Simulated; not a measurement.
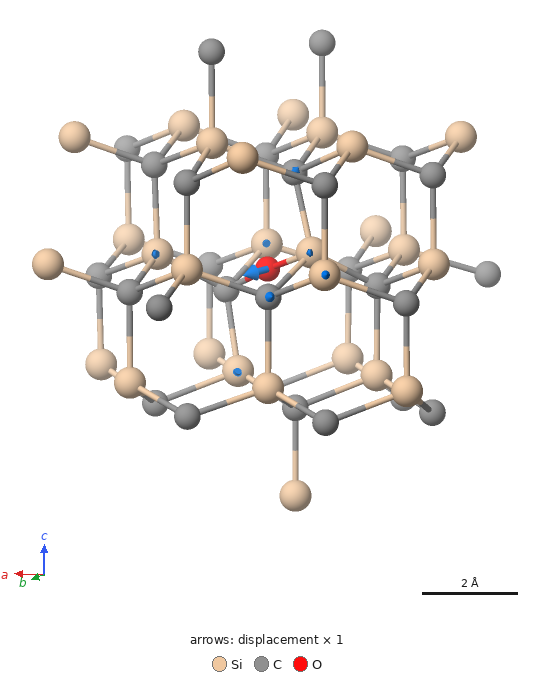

A relaxation of a defect cell of composition Si96C96O. The starting structure is drawn; blue arrows show the displacements, at their true length.

Style: ball-and-stick. Shown: the atoms within 5.0 Å of the atom that moves most (axes of the cell of the calculation (origin shifted)), from a free direction.

All numbers below come from DFT, PBEsol, PAW, plane waves. (plane-wave cutoff 420 eV; k-point mesh 1 × 1 × 1; mesh shifted by (0.25, 0.25, 0.25); no spin polarisation; atoms relaxed in a fixed cell; force threshold 0.03 eV/Å; at most 80 steps)

### Atoms of which element are displaced furthest, and by how much?

Oxygen: up to 0.61 Å, against 0.20 Å for carbon.

### What did the optimiser do to the structure, and how much energy did it gain?

The largest move is that of the O atom, 0.61 Å roughly along [2 2 −1]. By element the largest moves are O 0.61 Å, C 0.20 Å, Si 0.17 Å. The cell stays as it was. Some distances before and after: O–Si 2.363 → 2.829 Å, O–Si 1.470 → 1.606 Å, C–Si 1.751 → 1.869 Å, C–Si 1.738 → 1.849 Å. Bond angles that change, for instance: Si–O–C 175.9° → 134.0°, Si–C–O 93.8° → 120.9°, C–Si–O 93.9° → 113.5°. The energy falls by 5.758 eV per cell of the calculation in 10 geometry steps. The largest force component goes from 7.5 to 0.013 eV/Å.

Cost: the PBEsol relaxation behind this (193 atoms in its input) needed 16 s (wall time) on one NVIDIA GB200 GPU, with 8 threads of Arm Neoverse V2. The command was `dft run in.yaml --threads 8 --pin off --max-ram 118750MiB --runs-dir r --events-out ev --progress --plain --backend cuda --devices 0, --max-vram 170GiB`. The host was shared, so the time is rough. The program was a development build.
